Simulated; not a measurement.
Run report: LaGa₂, geometry relaxation (part 1 of 2)

- system: LaGa₂ (P6/mmm, 3 atoms in the cell)
- method: DFT PBEsol, scalar-relativistic, plane waves, PAW, no spin polarisation

Figures and captions count atoms from 1; the log counts them from 0 in places.

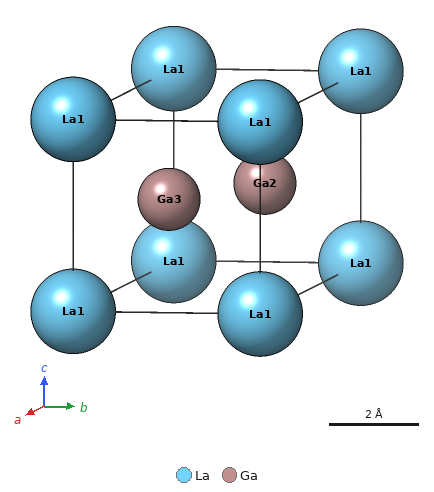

Figure 1. The structure as given in the input (spheres-only view of the cell of the calculation, seen at an oblique angle; atoms are numbered from 1 in the order of the input).

## Input file
```yaml
crystal:
  lattice:
    - [4.2478406046, 0.0, 0.0]
    - [-2.1239203023, 3.6787378748, 0.0]
    - [0.0, 0.0, 4.5994006573]
  atoms:
    - { symbol: La, position: [0.0, 0.0, 0.0] }
    - { symbol: Ga, position: [0.3333333333, 0.6666666667, 0.5] }
    - { symbol: Ga, position: [0.6666666667, 0.3333333333, 0.5] }
basis:
  ecutwfc: 420
  ecutrho_ratio: 4
kpoints:
  mp_grid: { grid: [10, 10, 8] }
hamiltonian:
  xc: pbesol
scf:
  occupations: { method: gaussian, width: 0.05 }
output:
  forces: true
  stress: true
  eigenvalues: true
relax:
  f_tol: 0.01
  max_steps: 60
  cell: { stress_tol: 0.04 }
```

Hardware: 8 threads of Intel Xeon @ 2.90GHz (Ice Lake), 32 GiB of memory available, shared host.

Run as:
```bash
dft run input.yaml --threads 8 --pin off --max-ram 15360MiB --backend cpu --events-out ev --progress --plain --runs-dir out
```

## The program's output
```
Engine: dft, x86_64-unknown-linux-gnu
Pseudopotentials: kind: paw
Pseudopotential: La, paw, valence charge 11, recommended cutoff 420 eV (normal), La.paw
Pseudopotential: Ga, paw, valence charge 13, recommended cutoff 420 eV (normal), Ga.paw
Functional definition: PBEsol
  exchange = pbesol_x
  correlation = pbesol_c
Crystal: 3 atoms, lattice volume = 71.873 Å³
Basis set: ecut = 420 eV, 1413 PW (Γ), exchange–correlation on 60×60×64 points (8 copies of the dense FFT grid, shifted against one another)
Bands: 23, of which v1, the nominal top of the filled ones, is band 19 counted from 1 (18 counted from 0)
Symmetry: 24 space group operations
Space group: P6/mmm (ITA 191), of the structure as read, at distance tolerance 4.2e-5 Å
k-points: 70 of 800
Non-local potential: La, projectors of the file, l = 0: 3, l = 1: 2, l = 2: 2, l = 3: 3
Non-local potential: Ga, projectors of the file, l = 0: 2, l = 1: 2, l = 2: 3, l = 3: 1
PAW form: soft (Blöchl's): semilocal exchange-correlation on the pseudo side does not see the compensation charge
PAW frozen core: La, regenerated for the run's functional, and the local potential with it (the file was generated under x = pbe(κ = 0.804, μ = 0.2195149727645171), c = pbe(β = 0.06672455060314922))
PAW frozen core: Ga, regenerated for the run's functional, and the local potential with it (the file was generated under x = pbe(κ = 0.804, μ = 0.2195149727645171), c = pbe(β = 0.06672455060314922))
PAW one-centre angular grid: La, 590 points (default); XC on 64 Gauss nodes
PAW one-centre angular grid: Ga, 590 points (default); XC on 64 Gauss nodes
Initial density: superposition of atomic densities (neutral atoms: chi_scale 0, normalization atom), corrected by the library's trained network
Initial wavefunctions: pseudopotential atomic-orbital guess
Functional: x = pbesol(κ = 0.804, μ = 0.12345679012345678), c = pbesol(β = 0.046)
SCF iter   1: F=—  HF=-13649.793997 eV  |F-HF|=—  |Δ(HF+E_count)|=         —  Δρ=3.31e-3  dr2=1.15e-2  ethr=1.77e-3  ⟨swp⟩=5.5  Hψ=6579  notcnv=0
preconditioner: auto → Kerker (q_TF=auto, 2.442 Å⁻¹)  [metal: Δε(μ)=0.007 eV  Ē_g=13.434 eV  σ=0.050 eV  W_gap=0.08  n_scr=20 (ndim 8)  ℏωp=25.9 eV  f_vac=0.000  D(μ)=2.08/eV (n_scr^D=20)]
SCF iter   2: F=—  HF=-13649.791178 eV  |F-HF|=—  |Δ(HF+E_count)|=   2.82e-3  Δρ=1.81e-3  dr2=5.28e-3  ethr=3.11e-5  ⟨swp⟩=2.3  Hψ=3169  notcnv=0  defer=2
SCF iter   3: F=—  HF=-13649.789925 eV  |F-HF|=—  |Δ(HF+E_count)|=   1.25e-3  Δρ=6.38e-4  dr2=3.23e-4  ethr=1.43e-5  ⟨swp⟩=2.2  Hψ=2339  notcnv=0  defer=2
SCF iter   4: F=—  HF=-13649.789630 eV  |F-HF|=—  |Δ(HF+E_count)|=   2.94e-4  Δρ=3.33e-4  dr2=8.47e-5  ethr=8.73e-7  ⟨swp⟩=2.0  Hψ=2567  notcnv=0  defer=2
SCF iter   5: F=—  HF=-13649.789616 eV  |F-HF|=—  |Δ(HF+E_count)|=   1.46e-5  Δρ=9.21e-5  dr2=1.30e-5  ethr=2.29e-7  ⟨swp⟩=2.0  Hψ=2479  notcnv=0  defer=4
SCF iter   6: F=—  HF=-13649.789612 eV  |F-HF|=—  |Δ(HF+E_count)|=   3.75e-6  Δρ=3.30e-5  dr2=1.07e-6  ethr=3.51e-8  ⟨swp⟩=2.9  Hψ=2813  notcnv=0  defer=7
SCF iter   7: F=-13649.789612 eV  HF=-13649.789612 eV  |F-HF|=1.15e-8  |Δ(HF+E_count)|=   2.81e-7  Δρ=5.06e-6  dr2=3.05e-8  ethr=2.70e-10  ⟨swp⟩=4.8  Hψ=7835  notcnv=0
SCF 1 converged in 7 iterations: F = -13649.789612 eV  dr2 = 3.05e-8
  greatest PAW one-centre occupation: 0.994 electrons in one spin orbital (limit 2), on the Ga atom at site 2 (counted from 0), in its partial waves of l = 2
relax step   1: F+E_penalty+E_count = -13649.78961169 eV  Δ(F+E_penalty+E_count) = +0.000e0 eV  max|allowed force component| = 2.035e-16 eV/Å  Δτ_max = 0.0000 Å  P = -1.880 GPa  Ω = 71.873 Å³  (7 SCF iters, dr2 threshold 1.00e-7 eV, accepted)
Crystal: 3 atoms, lattice volume = 68.719 Å³
Basis set: ecut = 420 eV, 1341 PW (Γ), exchange–correlation on 60×60×64 points (8 copies of the dense FFT grid, shifted against one another)
Initial density: handed on by an earlier stage of this run
Initial wavefunctions: those handed on with the density
iter 1 solved again at ethr=4.41e-5 eV; its pass at ethr=3.10e-3 eV (dr2=1.63e-2 eV) is discarded
SCF iter   1: F=—  HF=-13649.845495 eV  |F-HF|=—  |Δ(HF+E_count)|=         —  Δρ=3.26e-3  dr2=1.70e-2  ethr=4.41e-5  ⟨swp⟩=1.7  Hψ=12458  notcnv=0
preconditioner: auto → Resta (q_TF=auto, 2.461 Å⁻¹)  ε∞=4.9  [insulator: Δε(μ)=0.071 eV  Ē_g=13.397 eV  σ=0.050 eV  W_gap=0.55  n_scr=20 (ndim 8)  ℏωp=26.5 eV  f_vac=0.000  D(μ)=1.55/eV (n_scr^D=8)  ε∞_Penn≈4.9]
SCF iter   2: F=—  HF=-13649.840869 eV  |F-HF|=—  |Δ(HF+E_count)|=   4.63e-3  Δρ=1.53e-3  dr2=2.95e-3  ethr=4.41e-5  ⟨swp⟩=3.4  Hψ=2978  notcnv=0
SCF iter   3: F=—  HF=-13649.839811 eV  |F-HF|=—  |Δ(HF+E_count)|=   1.06e-3  Δρ=7.22e-4  dr2=4.36e-4  ethr=7.97e-6  ⟨swp⟩=2.1  Hψ=2650  notcnv=0
SCF iter   4: F=—  HF=-13649.839594 eV  |F-HF|=—  |Δ(HF+E_count)|=   2.16e-4  Δρ=1.70e-4  dr2=1.67e-5  ethr=1.18e-6  ⟨swp⟩=2.0  Hψ=2623  notcnv=0
SCF iter   5: F=—  HF=-13649.839605 eV  |F-HF|=—  |Δ(HF+E_count)|=   1.09e-5  Δρ=5.29e-5  dr2=1.09e-6  ethr=4.52e-8  ⟨swp⟩=2.0  Hψ=2904  notcnv=0
SCF iter   6: F=-13649.839606 eV  HF=-13649.839606 eV  |F-HF|=1.38e-8  |Δ(HF+E_count)|=   2.57e-7  Δρ=7.05e-6  dr2=3.94e-8  ethr=8.11e-10  ⟨swp⟩=8.2  Hψ=9197  notcnv=0
the search or the solves at the SCF's close seem to have found levels that the self-consistency loop had missed (the run counts 1). By its estimate they hold under 1e-12 electrons; where the run keeps them, the occupations were computed again with them
SCF 2 converged in 6 iterations: F = -13649.839606 eV  dr2 = 3.94e-8
relax step   2: F+E_penalty+E_count = -13649.83960566 eV  Δ(F+E_penalty+E_count) = -4.999e-2 eV  max|allowed force component| = 2.220e-16 eV/Å  Δτ_max = 0.0000 Å  P = +0.655 GPa  Ω = 68.719 Å³  energy of the carried Pulay correction = +4.225e-4 eV  (6 SCF iters, dr2 threshold 3.00e-7 eV, accepted)
Crystal: 3 atoms, lattice volume = 69.224 Å³
iter 1 solved again at ethr=8.87e-7 eV; its pass at ethr=3.10e-3 eV (dr2=3.28e-4 eV) is discarded
SCF iter   1: F=—  HF=-13649.840843 eV  |F-HF|=—  |Δ(HF+E_count)|=         —  Δρ=4.36e-4  dr2=1.20e-4  ethr=8.87e-7  ⟨swp⟩=2.1  Hψ=11054  notcnv=0
preconditioner: auto → Kerker (q_TF=auto, 2.458 Å⁻¹)  [metal: Δε(μ)=0.011 eV  Ē_g=13.521 eV  σ=0.050 eV  W_gap=0.12  n_scr=20 (ndim 8)  ℏωp=26.4 eV  f_vac=0.000  D(μ)=1.49/eV (n_scr^D=8)]
SCF iter   2: F=—  HF=-13649.840816 eV  |F-HF|=—  |Δ(HF+E_count)|=   2.72e-5  Δρ=1.87e-4  dr2=2.64e-5  ethr=3.24e-7  ⟨swp⟩=2.0  Hψ=2430  notcnv=0
SCF iter   3: F=—  HF=-13649.840805 eV  |F-HF|=—  |Δ(HF+E_count)|=   1.12e-5  Δρ=1.07e-4  dr2=7.90e-6  ethr=7.14e-8  ⟨swp⟩=2.0  Hψ=2619  notcnv=0
SCF iter   4: F=—  HF=-13649.840802 eV  |F-HF|=—  |Δ(HF+E_count)|=   3.16e-6  Δρ=2.67e-5  dr2=2.48e-7  ethr=8.11e-10  ⟨swp⟩=5.8  Hψ=10009  notcnv=0
SCF iter   5: F=-13649.840802 eV  HF=-13649.840802 eV  |F-HF|=3.25e-9  |Δ(HF+E_count)|=   3.14e-7  Δρ=6.22e-6  dr2=1.93e-8  ethr=6.71e-10  ⟨swp⟩=5.4  Hψ=6951  notcnv=0
SCF 3 converged in 5 iterations: F = -13649.840802 eV  dr2 = 1.93e-8
relax step   3: F+E_penalty+E_count = -13649.84080213 eV  Δ(F+E_penalty+E_count) = -1.196e-3 eV  max|allowed force component| = 1.542e-16 eV/Å  Δτ_max = 0.0000 Å  P = +0.061 GPa  Ω = 69.224 Å³  energy of the carried Pulay correction = +3.516e-4 eV  (5 SCF iters, dr2 threshold 3.00e-7 eV, accepted)
Crystal: 3 atoms, lattice volume = 69.261 Å³
iter 1 solved again at ethr=1.40e-8 eV; its pass at ethr=3.10e-3 eV (dr2=5.19e-6 eV) is discarded
SCF iter   1: F=—  HF=-13649.840827 eV  |F-HF|=—  |Δ(HF+E_count)|=         —  Δρ=7.25e-5  dr2=4.18e-6  ethr=1.40e-8  ⟨swp⟩=3.0  Hψ=12103  notcnv=0
preconditioner: auto → Kerker (q_TF=auto, 2.458 Å⁻¹)  [metal: Δε(μ)=0.010 eV  Ē_g=13.509 eV  σ=0.050 eV  W_gap=0.11  n_scr=20 (ndim 8)  ℏωp=26.4 eV  f_vac=0.000  D(μ)=1.48/eV (n_scr^D=8)]
SCF iter   2: F=—  HF=-13649.840829 eV  |F-HF|=—  |Δ(HF+E_count)|=   1.70e-6  Δρ=4.18e-5  dr2=1.71e-6  ethr=1.13e-8  ⟨swp⟩=1.1  Hψ=1617  notcnv=0
SCF iter   3: F=—  HF=-13649.840828 eV  |F-HF|=—  |Δ(HF+E_count)|=   3.11e-7  Δρ=1.05e-5  dr2=5.81e-8  ethr=4.62e-9  ⟨swp⟩=2.0  Hψ=2675  notcnv=0
SCF iter   4: F=—  HF=-13649.840828 eV  |F-HF|=—  |Δ(HF+E_count)|=   9.70e-8  Δρ=6.84e-6  dr2=2.79e-8  ethr=7.51e-11  ⟨swp⟩=6.5  Hψ=8051  notcnv=0
SCF iter   5: F=-13649.840828 eV  HF=-13649.840828 eV  |F-HF|=3.73e-9  |Δ(HF+E_count)|=   2.54e-9  Δρ=1.64e-6  dr2=3.84e-9  ethr=7.51e-11  ⟨swp⟩=5.7  Hψ=7196  notcnv=0
SCF 4 converged in 5 iterations: F = -13649.840828 eV  dr2 = 3.84e-9
relax step   4: F+E_penalty+E_count = -13649.84082835 eV  Δ(F+E_penalty+E_count) = -2.622e-5 eV  max|allowed force component| = 2.282e-16 eV/Å  Δτ_max = 0.0000 Å  P = +0.002 GPa  Ω = 69.261 Å³  energy of the carried Pulay correction = +3.462e-4 eV  (5 SCF iters, dr2 threshold 2.78e-8 eV, accepted)
Basis set: ecut = 420 eV, 1341 PW (Γ), exchange–correlation on 60×60×60 points (8 copies of the dense FFT grid, shifted against one another)
Initial wavefunctions: pseudopotential atomic-orbital guess (no wavefunctions were taken with the density)
iter 1 solved again at ethr=5.32e-8 eV; its pass at ethr=3.10e-3 eV (dr2=1.97e-5 eV) is discarded
SCF iter   1: F=—  HF=-13649.840475 eV  |F-HF|=—  |Δ(HF+E_count)|=         —  Δρ=9.47e-5  dr2=4.05e-7  ethr=5.32e-8  ⟨swp⟩=3.2  Hψ=11489  notcnv=0
preconditioner: auto → Kerker (q_TF=auto, 2.458 Å⁻¹)  [metal: Δε(μ)=0.010 eV  Ē_g=13.510 eV  σ=0.050 eV  W_gap=0.11  n_scr=20 (ndim 8)  ℏωp=26.4 eV  f_vac=0.000  D(μ)=1.48/eV (n_scr^D=8)]
SCF iter   2: F=—  HF=-13649.840485 eV  |F-HF|=—  |Δ(HF+E_count)|=   9.94e-6  Δρ=5.70e-5  dr2=4.52e-7  ethr=1.10e-9  ⟨swp⟩=2.0  Hψ=2417  notcnv=0
SCF iter   3: F=—  HF=-13649.840484 eV  |F-HF|=—  |Δ(HF+E_count)|=   1.51e-7  Δρ=1.60e-5  dr2=2.70e-8  ethr=1.10e-9  ⟨swp⟩=2.0  Hψ=2459  notcnv=0
SCF iter   4: F=—  HF=-13649.840484 eV  |F-HF|=—  |Δ(HF+E_count)|=   6.05e-8  Δρ=2.62e-6  dr2=1.92e-9  ethr=7.30e-11  ⟨swp⟩=2.0  Hψ=2605  notcnv=0
SCF iter   5: F=—  HF=-13649.840484 eV  |F-HF|=—  |Δ(HF+E_count)|=   2.89e-9  Δρ=4.81e-7  dr2=1.47e-10  ethr=5.18e-12  ⟨swp⟩=2.0  Hψ=2613  notcnv=0
SCF iter   6: F=-13649.840484 eV  HF=-13649.840484 eV  |F-HF|=1.82e-12  |Δ(HF+E_count)|=  2.91e-11  Δρ=7.08e-8  dr2=8.28e-12  ethr=1.00e-12  ⟨swp⟩=4.3  Hψ=8234  notcnv=0
SCF 5 converged in 6 iterations: F = -13649.840484 eV  dr2 = 8.28e-12
relax step   5: F+E_penalty+E_count = -13649.84048440 eV  Δ(F+E_penalty+E_count) = +3.439e-4 eV  max|allowed force component| = 1.974e-16 eV/Å  Δτ_max = 0.0000 Å  P = +0.002 GPa  Ω = 69.261 Å³  stress off target by 3.83e-3 GPa  SCF on the basis re-selected at this cell (its energy is not comparable with the rows above)  (6 SCF iters)
```

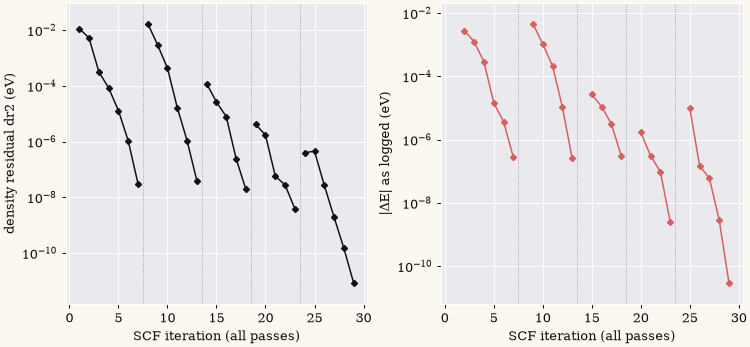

Figure 2. Convergence of the self-consistent field: density residual dr2 and size of the energy change against the SCF iteration. The dotted lines part the SCF passes of the relaxation: geometry steps, rejected trials and re-solves on a re-selected basis. The 5 passes take 5 to 7 iterations each, 29 in all.

The PBEsol cell relaxation behind this (3 atoms in its input) took 5.5 s on 8 threads of Intel Xeon Platinum 8375C (Ice Lake). The machine was shared, and the program was a development build.
